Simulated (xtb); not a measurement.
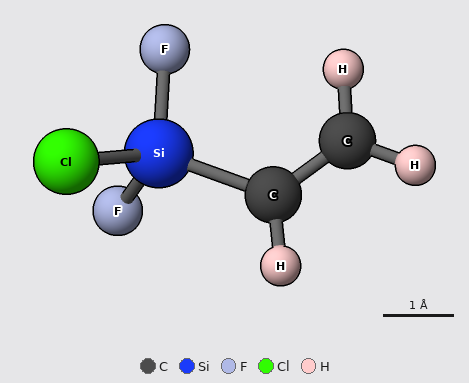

**Figure 1.** The input geometry (ball-and-stick view, seen at a tilt). Bond lengths as drawn: Cl–Si 2.03 Å, C–C 1.33 Å, C–H 1.09 Å, C–Si 1.83 Å and F–Si 1.58 Å.

# Geometry relaxation, with input and output: C2H3ClF2Si (part 1 of 4)

The run: geometry relaxation of C2H3ClF2Si, SMILES C=C[Si](F)(F)Cl. Method and program: GFN1-xTB (xtb 6.7.1).

The geometry comes from this level: PBE0-D4/def2-TZVP.

**The input (start.xyz)**
```
9

C     -0.95170    -1.23880    -0.13040
C     -0.27430    -0.22630    -0.66520
Si     0.81350     0.84700     0.33780
F      0.81730     0.35580     1.84070
F      2.30920     0.79710    -0.17130
Cl     0.23660     2.78960     0.30080
H     -1.60080    -1.87210    -0.72750
H     -0.88580    -1.47670     0.92670
H     -0.37540    -0.02170    -1.72850
```

**File .CHRG**
```
0
```

**File .UHF**
```
0
```

Command:
```bash
xtb --gfn 1 --ohess vtight --parallel 1 -- start.xyz > run.log 2> xtb.err
```

**Log**
```
* xtb version 6.7.1
   ID    Z sym.   atoms
    1    6 C      1, 2
    2   14 Si     3
    3    9 F      4, 5
    4   17 Cl     6
    5    1 H      7-9

           -------------------------------------------------
          |                Calculation Setup                |
           -------------------------------------------------

          program call               : xtb --gfn 1 --ohess vtight --parallel 1 -- start.xyz
          coordinate file            : start.xyz
          omp threads                :                     1

           -------------------------------------------------
          |                 G F N 1 - x T B                 |
           -------------------------------------------------

      * Hamiltonian:
        H0-scaling (s, p, d)           1.850000    2.250000    2.000000
        zeta-weighting                 0.000000
      * Dispersion:
        s8                             2.400000
        a1                             0.630000
        a2                             5.000000
        s9                             0.000000
      * Repulsion:
        kExp                           1.500000
        rExp                           1.000000
      * Coulomb:
        alpha                          2.000000
        third order                    atomic
        anisotropic                    false
      * Halogen bond correction:
        rad-scale                      1.300000
        damping                        0.440000

          ...................................................
          :                      SETUP                      :
          :.................................................:
          :  # basis functions                  42          :
          :  # atomic orbitals                  40          :
          :  # shells                           20          :
          :  # electrons                        36          :
          :  # halogen bonds                     0          :
          :  max. iterations                   250          :
          :  Hamiltonian                  GFN1-xTB          :
          :  restarted?                      false          :
          :  GBSA solvation                  false          :
          :  PC potential                    false          :
          :  electronic temp.          300.0000000     K    :
          :  accuracy                    1.0000000          :
          :  -> integral cutoff          0.2500000E+02      :
          :  -> integral neglect         0.1000000E-07      :
          :  -> SCF convergence          0.1000000E-05 Eh   :
          :  -> wf. convergence          0.2000000E-04 e    :
          :  Broyden damping             0.4000000          :
          :  net charge                          0          :
          :  unpaired electrons                  0          :
          ...................................................

 iter      E             dE          RMSdq      gap      omega  full diag
   1    -22.5671322 -0.225671E+02  0.859E+00    4.86       0.0  T
   2    -22.5712861 -0.415394E-02  0.512E+00    4.82       1.0  T
   3    -22.5661046  0.518155E-02  0.644E-01    4.86       1.0  T
   4    -22.5724757 -0.637114E-02  0.214E-01    4.84       1.0  T
   5    -22.5727811 -0.305387E-03  0.393E-02    4.86       1.0  T
   6    -22.5727839 -0.281139E-05  0.172E-02    4.85       1.9  T
   7    -22.5727847 -0.784420E-06  0.507E-03    4.85       6.6  T
   8    -22.5727849 -0.190076E-06  0.112E-03    4.85      29.8  T
   9    -22.5727849 -0.532443E-08  0.131E-04    4.85     254.4  T
  10    -22.5727849 -0.641194E-10  0.261E-05    4.85    1275.6  T

   *** convergence criteria satisfied after 10 iterations ***

         #    Occupation            Energy/Eh            Energy/eV
      -------------------------------------------------------------
         1        2.0000           -0.9158325             -24.9211
       ...           ...                  ...                  ...
        12        2.0000           -0.5272061             -14.3460
        13        2.0000           -0.5193589             -14.1325
        14        2.0000           -0.5016414             -13.6504
        15        2.0000           -0.4801826             -13.0664
        16        2.0000           -0.4755280             -12.9398
        17        2.0000           -0.4572080             -12.4413
        18        2.0000           -0.4506350             -12.2624 (HOMO)
        19                         -0.2723447              -7.4109 (LUMO)
        20                         -0.1365112              -3.7147
        21                         -0.1226486              -3.3374
        22                         -0.1083048              -2.9471
        23                         -0.0896423              -2.4393
       ...                                ...                  ...
        40                          0.9608175              26.1452
      -------------------------------------------------------------
                  HL-Gap            0.1782902 Eh            4.8515 eV
             Fermi-level           -0.3614899 Eh           -9.8366 eV

 SCC (total)                   0 d,  0 h,  0 min,  0.028 sec
 SCC setup                      ...        0 min,  0.000 sec (  0.591%)
 Dispersion                     ...        0 min,  0.000 sec (  0.240%)
 classical contributions        ...        0 min,  0.000 sec (  0.108%)
 integral evaluation            ...        0 min,  0.007 sec ( 24.337%)
 iterations                     ...        0 min,  0.008 sec ( 27.140%)
 molecular gradient             ...        0 min,  0.013 sec ( 46.272%)
 printout                       ...        0 min,  0.000 sec (  1.225%)

         :::::::::::::::::::::::::::::::::::::::::::::::::::::
         ::                     SUMMARY                     ::
         :::::::::::::::::::::::::::::::::::::::::::::::::::::
         :: total energy             -22.419108748638 Eh    ::
         :: gradient norm              0.033958488210 Eh/a0 ::
         :: HOMO-LUMO gap              4.851524496006 eV    ::
         ::.................................................::
         :: SCC energy               -22.572784873653 Eh    ::
         :: -> electrostatic           0.025567335285 Eh    ::
         :: repulsion energy           0.157032937335 Eh    ::
         :: dispersion energy         -0.003356812320 Eh    ::
         :: halogen bond corr.         0.000000000000 Eh    ::
         :: add. restraining           0.000000000000 Eh    ::
         :: total charge              -0.000000000000 e     ::
         :::::::::::::::::::::::::::::::::::::::::::::::::::::

      -----------------------------------------------------------
     |                   =====================                   |
     |                        A N C O P T                        |
     |                   =====================                   |
     |               Approximate Normal Coordinate               |
     |                Rational Function Optimizer                |
      -----------------------------------------------------------
      -----------------------------------------------------------
     |                   =====================                   |
     |                        A N C O P T                        |
     |                   =====================                   |
     |               Approximate Normal Coordinate               |
     |                Rational Function Optimizer                |
      -----------------------------------------------------------

          ...................................................
          :                      SETUP                      :
          :.................................................:
          :   optimization level         verytight          :
          :   max. optcycles                   200          :
          :   ANC micro-cycles                  20          :
          :   degrees of freedom                21          :
          :.................................................:
          :   RF solver                   davidson          :
          :   write xtbopt.log                true          :
          :   linear?                        false          :
          :   energy convergence         0.1000000E-06 Eh   :
          :   grad. convergence          0.2000000E-03 Eh/α :
          :   maxmium RF displ.          1.0000000          :
          :   Hlow (freq-cutoff)         0.1000000E-01      :
          :   Hmax (freq-cutoff)         5.0000000          :
          :   S6 in model hess.         20.0000000          :
          ...................................................

generating ANC from exact Hessian ...
Using Lindh-Hessian (1995)
 Shifting diagonal of input Hessian by    4.5081353586528487E-003
 Lowest  eigenvalues of input Hessian
    0.000000    0.000000    0.000000    0.000000    0.000000    0.000000
    0.010000    0.012077    0.018059    0.022530    0.036680    0.045472
    0.058020    0.076819    0.095700    0.126787    0.137916    0.185026
 Highest eigenvalues
    0.740972    1.026272    1.360102    1.657069    1.846226    2.000796

........................................................................
.............................. CYCLE    1 ..............................
........................................................................

 iter      E             dE          RMSdq      gap      omega  full diag
   1    -22.5727849 -0.225728E+02  0.789E-06    4.85       0.0  T
   2    -22.5727849 -0.124345E-12  0.425E-06    4.85    7838.5  T
   3    -22.5727849 -0.675016E-13  0.253E-06    4.85   13149.7  T
     SCC iter.                  ...        0 min,  0.003 sec
     gradient                   ...        0 min,  0.012 sec
 * total energy  :   -22.4191087 Eh     change       -0.1591616E-11 Eh
   gradient norm :     0.0339587 Eh/α   predicted     0.0000000E+00 (-100.00%)
   displ. norm   :     0.1485249 α      lambda       -0.2779200E-02
   maximum displ.:     0.1047825 α      in ANC's #4, #10, #15, ...

........................................................................
.............................. CYCLE    2 ..............................
........................................................................

 iter      E             dE          RMSdq      gap      omega  full diag
   1    -22.5704719 -0.225705E+02  0.930E-02    4.87       0.0  T
   2    -22.5705140 -0.420577E-04  0.279E-02    4.89       1.2  T
   3    -22.5705163 -0.231969E-05  0.162E-02    4.90       2.1  T
   4    -22.5705189 -0.254918E-05  0.577E-03    4.90       5.8  T
   5    -22.5705189 -0.665406E-07  0.127E-03    4.90      26.2  T
   6    -22.5705189 -0.334283E-08  0.738E-04    4.90      45.2  T
   7    -22.5705189 -0.104226E-08  0.622E-05    4.90     535.9  T
   8    -22.5705189 -0.999378E-11  0.209E-05    4.90    1592.4  T
     SCC iter.                  ...        0 min,  0.005 sec
     gradient                   ...        0 min,  0.013 sec
 * total energy  :   -22.4209920 Eh     change       -0.1883295E-02 Eh
   gradient norm :     0.0136626 Eh/α   predicted    -0.1420255E-02 ( -24.59%)
   displ. norm   :     0.1152411 α      lambda       -0.7951421E-03
   maximum displ.:     0.0518731 α      in ANC's #4, #3, #2, ...

........................................................................
.............................. CYCLE    3 ..............................
........................................................................

 iter      E             dE          RMSdq      gap      omega  full diag
   1    -22.5686993 -0.225687E+02  0.546E-02    4.91       0.0  T
   2    -22.5687124 -0.130732E-04  0.191E-02    4.92       1.7  T
   3    -22.5687132 -0.835783E-06  0.707E-03    4.92       4.7  T
   4    -22.5687132 -0.294809E-07  0.277E-03    4.92      12.0  T
   5    -22.5687133 -0.450071E-07  0.957E-04    4.92      34.8  T
   6    -22.5687133 -0.105087E-07  0.473E-04    4.92      70.5  T
   7    -22.5687133 -0.839272E-09  0.689E-05    4.92     484.0  T
   8    -22.5687133 -0.272138E-11  0.200E-05    4.92    1664.0  T
     SCC iter.                  ...        0 min,  0.005 sec
     gradient                   ...        0 min,  0.012 sec
 * total energy  :   -22.4214138 Eh     change       -0.4217412E-03 Eh
   gradient norm :     0.0034455 Eh/α   predicted    -0.4028512E-03 (  -4.48%)
   displ. norm   :     0.0459859 α      lambda       -0.5989237E-04
   maximum displ.:     0.0345810 α      in ANC's #4, #2, #7, ...

........................................................................
.............................. CYCLE    4 ..............................
........................................................................

 iter      E             dE          RMSdq      gap      omega  full diag
   1    -22.5688564 -0.225689E+02  0.111E-02    4.94       0.0  T
   2    -22.5688571 -0.721528E-06  0.319E-03    4.94      10.5  T
   3    -22.5688571 -0.277282E-07  0.157E-03    4.94      21.3  T
   4    -22.5688572 -0.268941E-07  0.595E-04    4.94      56.1  T
   5    -22.5688572 -0.119050E-08  0.204E-04    4.94     163.6  T
   6    -22.5688572 -0.146834E-10  0.809E-05    4.94     411.8  T
   7    -22.5688572 -0.291962E-10  0.169E-05    4.94    1974.5  T
     SCC iter.                  ...        0 min,  0.005 sec
     gradient                   ...        0 min,  0.012 sec
 * total energy  :   -22.4214356 Eh     change       -0.2182573E-04 Eh
   gradient norm :     0.0017661 Eh/α   predicted    -0.3000959E-04 (  37.50%)
   displ. norm   :     0.0527049 α      lambda       -0.2840610E-04
   maximum displ.:     0.0292157 α      in ANC's #2, #3, #4, ...

........................................................................
.............................. CYCLE    5 ..............................
........................................................................

 iter      E             dE          RMSdq      gap      omega  full diag
   1    -22.5690225 -0.225690E+02  0.443E-03    4.94       0.0  T
   2    -22.5690227 -0.215391E-06  0.164E-03    4.94      20.3  T
   3    -22.5690227 -0.597915E-08  0.684E-04    4.94      48.8  T
   4    -22.5690227 -0.318845E-09  0.385E-04    4.94      86.6  T
   5    -22.5690227 -0.762594E-09  0.145E-04    4.94     229.4  T
   6    -22.5690227 -0.106553E-09  0.354E-05    4.94     942.2  T
     SCC iter.                  ...        0 min,  0.004 sec
     gradient                   ...        0 min,  0.013 sec
 * total energy  :   -22.4214508 Eh     change       -0.1516463E-04 Eh
   gradient norm :     0.0016562 Eh/α   predicted    -0.1421897E-04 (  -6.24%)
   displ. norm   :     0.0247589 α      lambda       -0.1032068E-04
   maximum displ.:     0.0193165 α      in ANC's #3, #1, #7, ...

........................................................................
.............................. CYCLE    6 ..............................
........................................................................

 iter      E             dE          RMSdq      gap      omega  full diag
   1    -22.5689475 -0.225689E+02  0.561E-03    4.93       0.0  T
   2    -22.5689477 -0.184401E-06  0.164E-03    4.93      20.4  T
   3    -22.5689477 -0.138265E-07  0.104E-03    4.93      32.2  T
   4    -22.5689477 -0.139131E-07  0.231E-04    4.93     144.5  T
   5    -22.5689477 -0.142233E-09  0.875E-05    4.93     380.9  T
   6    -22.5689477 -0.540012E-11  0.366E-05    4.93     911.2  T
     SCC iter.                  ...        0 min,  0.004 sec
     gradient                   ...        0 min,  0.013 sec
 * total energy  :   -22.4214580 Eh     change       -0.7201055E-05 Eh
   gradient norm :     0.0006847 Eh/α   predicted    -0.5163429E-05 ( -28.30%)
   displ. norm   :     0.0162880 α      lambda       -0.3094180E-05
   maximum displ.:     0.0123402 α      in ANC's #4, #2, #5, ...

........................................................................
.............................. CYCLE    7 ..............................
........................................................................
```

The xtb run behind this (9 atoms in its input) took 1.5 s (wall time) on one thread of Intel Xeon Platinum 8259CL (Skylake/Cascade Lake). The host was shared with other jobs.
